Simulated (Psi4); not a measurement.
## Single-point calculation, with input and output: GaH2F

- system: GaH2F, SMILES [H][Ga]([H])[F]
- method: wB97M-V/aug-pcseg-0, RKS (Psi4 1.11)

The geometry comes from this level: GFN2-xTB.

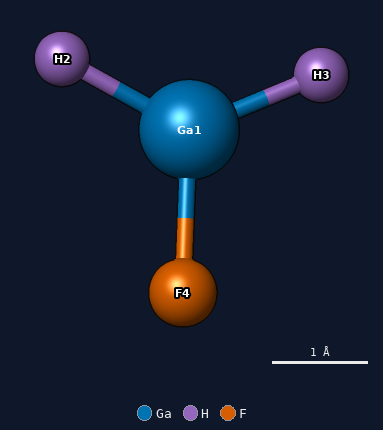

Figure 1. The structure (ball-and-stick view, seen at a tilt; atoms are numbered from 1 in the order of the input). Sticks mark near contacts.

## The input (input.in)
```
memory 1600 MB

molecule {
  0 1
  Ga     0.051230     0.085260     0.000790
  H      1.586900    -0.059960     0.013870
  H     -0.797470     1.373580    -0.018980
  F     -0.840670    -1.398880     0.004310
  symmetry c1
}

set puream true
set scf_type pk
set dft_radial_points 99
set dft_spherical_points 590

energy_value = energy("wb97m-v/aug-pcseg-0")
print_variables()
```

Hardware: 1 thread of Intel Xeon @ 2.50GHz (Skylake/Cascade Lake), 64 GiB of memory available, shared host.

Launched with:
```bash
psi4 -n 1 input.in input.out
```

## Log
```
Psi4 1.11 release

   => Loading Basis Set <=

    Name: AUG-PCSEG-0
    Role: ORBITAL
    Keyword: BASIS

         ---------------------------------------------------------
                                   SCF
                              RKS Reference
                        1 Threads,   1525 MiB Core
         ---------------------------------------------------------

  ==> Geometry <==

    Molecular point group: c1
    Full point group: C1

    Geometry (in Angstrom), charge = 0, multiplicity = 1:

       Center              X                  Y                   Z               Mass
    ------------   -----------------  -----------------  -----------------  -----------------
         GA           0.180702664775     0.300693323507    -0.000668582157    68.925573500000
         H            1.716372664775     0.155473323507     0.012411417843     1.007825032230
         H           -0.667997335225     1.589013323507    -0.020438582157     1.007825032230
         F           -0.711197335225    -1.183446676493     0.002851417843    18.998403162730

  Running in c1 symmetry.

  Rotational constants: A =      4.32140  B =      0.36030  C =      0.33257 [cm^-1]
  Rotational constants: A = 129552.35482  B =  10801.50923  C =   9970.23756 [MHz]
  Nuclear repulsion =  110.158828852668748

  Charge       = 0
  Multiplicity = 1
  Electrons    = 42
  Nalpha       = 21
  Nbeta        = 21

  ==> Algorithm <==

  SCF Algorithm Type is PK.
  DIIS enabled.
  MOM disabled.
  Fractional occupation disabled.
  Guess Type is SAD.
  Energy threshold   = 1.00e-06
  Density threshold  = 1.00e-06
  Integral threshold = 1.00e-12

  ==> Primary Basis <==

  Basis Set: AUG-PCSEG-0
    Blend: AUG-PCSEG-0
    Number of shells: 25
    Number of basis functions: 45
    Number of Cartesian functions: 46
    Spherical Harmonics?: true
    Max angular momentum: 2

  ==> DFT Potential <==

   => LibXC <=

    Version 7.1.2

   => Composite Functional: WB97M-V <=

    wB97M-V Hyb-GGA Exchange-Correlation Functional

    Deriv               =              1
    GGA                 =           TRUE
    Meta                =           TRUE

    Exchange Hybrid     =           TRUE
    MP2 Hybrid          =          FALSE

   => Exchange-Correlation Functionals <=

    1.0000   wB97M-V exchange-correlation functional

   => Exact (HF) Exchange <=

    0.8500            HF,LR [omega = 0.3000]
    0.1500               HF

   => LibXC Density Thresholds  <==

    XC_HYB_MGGA_XC_WB97M_V:  1.00E-13

   => VV10 Non-Local Parameters <=

    VV10 B              =     6.0000E+00
    VV10 C              =     1.0000E-02

   => Molecular Quadrature <=

    Radial Scheme          =       TREUTLER
    Pruning Scheme         =           NONE
    Nuclear Scheme         =       TREUTLER

    Blocking Scheme        =         OCTREE
    BS radius alpha        =              1
    Pruning alpha          =              1
    Radial Points          =             99
    Spherical Points       =            590
    Total Points           =         226991
    Total Blocks           =           1708
    Max Points             =            256
    Max Functions          =             45
    Weights Tolerance      =       1.00E-15

  ==> Integral Setup <==

  Using in-core PK algorithm.
   Calculation information:
      Number of atoms:                   4
      Number of AO shells:              25
      Number of primitives:             44
      Number of atomic orbitals:        46
      Number of basis functions:        45

      Integral cutoff                 1.00e-12
      Number of threads:                 1

  Performing in-core PK
  Using 1608390 doubles for integral storage.
  We computed 51880 shell quartets total.
  Whereas there are 52975 unique shell quartets.

  Computing range-separated integrals for PK
  We computed 51880 wK shell quartets total.
  Whereas there are 52975 wK unique shell quartets.

  ==> DiskJK: Disk-Based J/K Matrices <==

    J tasked:                  Yes
    K tasked:                  Yes
    wK tasked:                 Yes
    Omega:               3.000E-01
    Memory [MiB]:              532
    Schwarz Cutoff:          1E-12

  Cached 100.0% of DFT collocation blocks in 0.597 [GiB].

  Minimum eigenvalue in the overlap matrix is 8.0735264115E-03.
  Reciprocal condition number of the overlap matrix is 1.4476682258E-03.
    Using symmetric orthogonalization.

  ==> Pre-Iterations <==

  SCF Guess: Superposition of Atomic Densities via on-the-fly atomic UHF (no occupation information).

   -------------------------
    Irrep   Nso     Nmo
   -------------------------
     A         45      45
   -------------------------
    Total      45      45
   -------------------------

  ==> Iterations <==

                        Total Energy        Delta E     RMS |[F,P]|

   @RKS iter SAD: -2018.98109560730336   -2.01898e+03   0.00000e+00
   @RKS iter   1: -2022.49182681170373   -3.51073e+00   2.58778e-02 ADIIS/DIIS
   @RKS iter   2: -2023.03271034314184   -5.40884e-01   8.60905e-03 ADIIS/DIIS
   @RKS iter   3: -2023.08726918283355   -5.45588e-02   1.11729e-03 ADIIS/DIIS
   @RKS iter   4: -2023.08775597501040   -4.86792e-04   9.19879e-04 ADIIS/DIIS
   @RKS iter   5: -2023.08825455273814   -4.98578e-04   8.48672e-05 DIIS
   @RKS iter   6: -2023.08826532429771   -1.07716e-05   1.07837e-05 DIIS
   @RKS iter   7: -2023.08826567793221   -3.53635e-07   1.43968e-06 DIIS
   @RKS iter   8: -2023.08826568382165   -5.88943e-09   2.39647e-07 DIIS
  Energy and wave function converged.

  ==> Post-Iterations <==

   Electrons on quadrature grid:
      Ntotal   =   42.0000007183 ; deviation = 7.183e-07

    Orbital Energies [Eh]
    ---------------------

    Doubly Occupied:

       1A   -372.948625     2A    -45.711884     3A    -40.867211
       4A    -40.864145     5A    -40.863130     6A    -24.883957
       7A     -5.619574     8A     -3.976661     9A     -3.969651
      10A     -3.966952    11A     -1.273847    12A     -0.989773
      13A     -0.988009    14A     -0.984627    15A     -0.984457
      16A     -0.978981    17A     -0.601761    18A     -0.511793
      19A     -0.502540    20A     -0.492642    21A     -0.417920

    Virtual:

      22A     -0.013969    23A      0.022735    24A      0.029851
      25A      0.044055    26A      0.063279    27A      0.074169
      28A      0.105937    29A      0.136311    30A      0.158258
      31A      0.248470    32A      0.317656    33A      0.345387
      34A      0.352414    35A      0.405188    36A      0.457475
      37A      0.792526    38A      0.828171    39A      0.839323
      40A      0.919286    41A      0.994106    42A      1.930244
      43A      2.205154    44A      2.223783    45A      2.382310

    Final Occupation by Irrep:
              A
    DOCC [    21 ]
    NA   [    21 ]
    NB   [    21 ]

  @RKS Final Energy: -2023.08826568382165

   => Energetics <=

    Nuclear Repulsion Energy =            110.1588288526687478
    One-Electron Energy =               -3039.8755902707634959
    Two-Electron Energy =                 974.1761485162841154
    DFT Exchange-Correlation Energy =     -67.7243260272910135
    Empirical Dispersion Energy =           0.0000000000000000
    VV10 Nonlocal Energy =                  0.1766732452801957
    Total Energy =                      -2023.0882656838214189

Computation Completed

Properties will be evaluated at   0.000000,   0.000000,   0.000000 [a0]

Properties computed using the SCF density matrix

 Multipole Moments:

 ------------------------------------------------------------------------------------
     Multipole            Electronic (a.u.)      Nuclear  (a.u.)        Total (a.u.)
 ------------------------------------------------------------------------------------

 L = 1.  Multiply by 2.5417464519 to convert [e a0] to [Debye]
 Dipole X            :          0.0801992            0.4712635            0.5514628
 Dipole Y            :          0.1335091            0.7841600            0.9176691
 Dipole Z            :          0.0055767           -0.0058401           -0.0002635
 Magnitude           :                                                    1.0706203

 ------------------------------------------------------------------------------------

	total time  =         40 seconds =       0.67 minutes

  Variable Map:
  ----------------------------------------------------------------------------
  "CURRENT ENERGY"              =>   -2023.088265683822
  "CURRENT REFERENCE ENERGY"    =>   -2023.088265683822
  "DD SOLVATION ENERGY"         =>       0.000000000000
  "DFT FUNCTIONAL TOTAL ENERGY" =>   -2023.088265683821
  "DFT TOTAL ENERGY"            =>   -2023.088265683821
  "DFT VV10 ENERGY"             =>       0.176673245280
  "DFT XC ENERGY"               =>     -67.724326027291
  "GRID ELECTRONS ALPHA"        =>      21.000000359135
  "GRID ELECTRONS BETA"         =>      21.000000359135
  "GRID ELECTRONS TOTAL"        =>      42.000000718270
  "NUCLEAR REPULSION ENERGY"    =>     110.158828852669
  "ONE-ELECTRON ENERGY"         =>   -3039.875590270763
  "PCM POLARIZATION ENERGY"     =>       0.000000000000
  "PE ENERGY"                   =>       0.000000000000
  "SCF ITERATION ENERGY"        =>   -2023.088265683822
  "SCF ITERATIONS"              =>       8.000000000000
  "SCF TOTAL ENERGY"            =>   -2023.088265683822
  "TWO-ELECTRON ENERGY"         =>     974.176148516284
  "XC GRID RADIAL POINTS"       =>      99.000000000000
  "XC GRID SPHERICAL POINTS"    =>     590.000000000000
  "XC GRID TOTAL POINTS"        =>  226991.000000000000

  Array Variable Map:
  ----------------------------------------------------------------------------
  "CURRENT DIPOLE"              =>       0.551462755073 ... -0.000263450476 1 by 3
  "SCF DIPOLE"                  =>       0.551462755073 ... -0.000263450476 1 by 3
  "SCF TOTAL ENERGIES"          =>   -2018.981095607303 ... -2023.088265683822 1 by 9

    Psi4 run time: 0:00:40.11
```

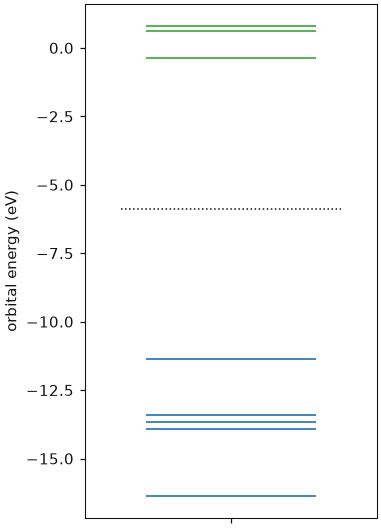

Figure 2. Orbital energies near the frontier; the dotted line parts filled from empty levels, and levels within 0.02 eV of each other stand side by side. Highest filled −11.37 eV, lowest empty −0.38 eV, 10.99 eV apart.

## Summary

| quantity | value |
| --- | --- |
| outcome | converged |
| total energy | −2023.088266 hartree |
| basis functions | 45 |
| HOMO | −11.37 eV |
| LUMO | −0.38 eV |
| dipole moment | 2.72 D |
| wall time | 42 s |
| peak memory | 0.86 GiB |
